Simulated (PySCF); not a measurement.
C₄H₇NOSi

Input

```
{"job": {"kind": "uv", "xc": "CAM-B3LYP", "basis": "def2-SVPD", "nstates": 8, "ntriplets": 3}, "charge": 0, "multiplicity": 1}
C     -2.486635    -0.196956     0.541866
N     -1.209931     0.479247     0.550838
Si     0.185540    -0.009172    -0.304574
C      1.619568    -1.035768     0.444575
C      2.518879    -0.037136     0.453181
C      1.751668     1.113435    -0.065959
O      2.078483     2.264702    -0.215074
H     -2.585440    -0.753853    -0.385917
H     -3.297447     0.530630     0.602575
H     -2.585995    -0.897646     1.376533
H     -1.109337     1.088711     1.349125
H     -0.243173    -0.460100    -1.623324
H      1.809271    -2.045385     0.776584
H      3.553870    -0.041180     0.757430
```

Run with:

```sh
OMP_NUM_THREADS=1 python probes_run.py task.json out
```

Geometry: GFN2-xTB.

Theory: PySCF, CAM-B3LYP/def2-SVPD, SCF density, gas phase.

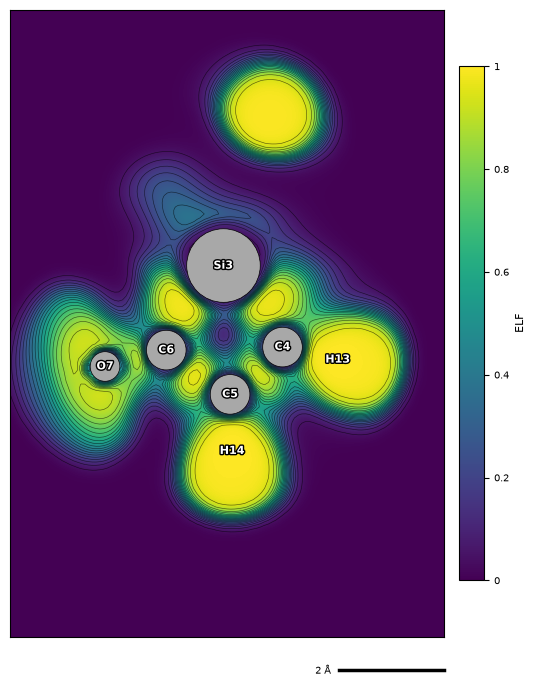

Figure 1. Electron localisation function on the plane of atoms Si3, C6 and O7. Grey discs cover the atomic cores.

Interpret the plot.

- The section cuts through Si, C, O and H sites.
- C–O (1.21 Å): the ELF peaks at about 0.90 between the atoms; a short, multiple covalent bond.
- C–C (1.34 Å): the ELF peaks at about 0.95 between the atoms (a multiple bond).
- C–Si (1.92 Å): the ELF peaks at about 0.95 between the atoms; a shared electron pair.
- C–C (1.48 Å): the ELF peaks at about 0.95 between the atoms: a shared electron pair.
- The ELF also peaks beside O7, away from the bonds: lone-pair regions.

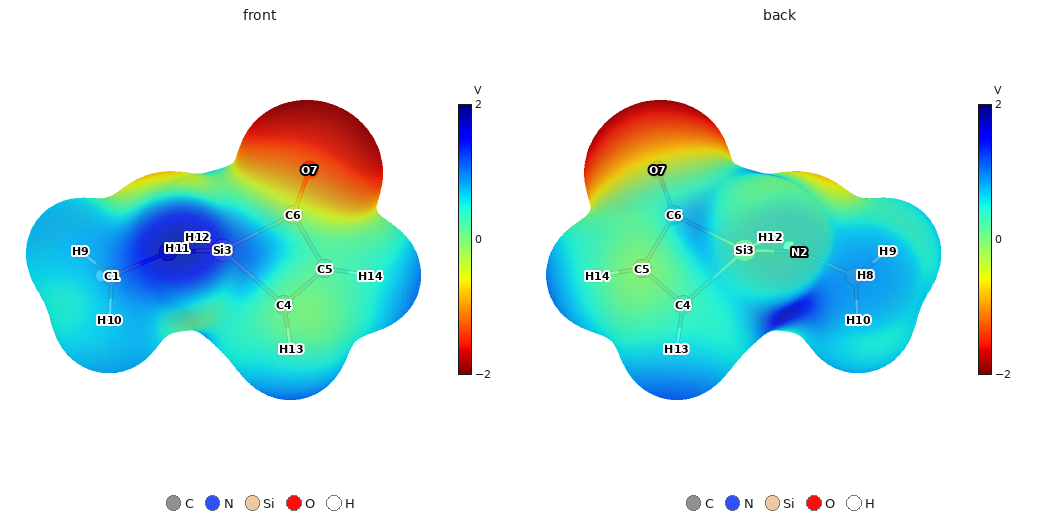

Figure 2. The electrostatic potential painted on the density surface at 0.002 e/bohr³, seen from the front and from behind; the colour scale runs from red (negative) to blue (positive).

Describe the electrostatic potential map.

The most negative region (about −1.9 V, or −44 kcal/mol for a unit charge) lies over O7, the most positive (about +1.8 V, or +42 kcal/mol for a unit charge) over Si3 and H11. O7 is a likely acceptor of a hydrogen bond.

Run time: the TDDFT CAM-B3LYP/def2-SVPD run behind this (14 atoms in its input) took 82 s on one thread of Arm Neoverse N1, with a peak memory of 0.92 GiB. The host was shared with other jobs, which can slow a run.
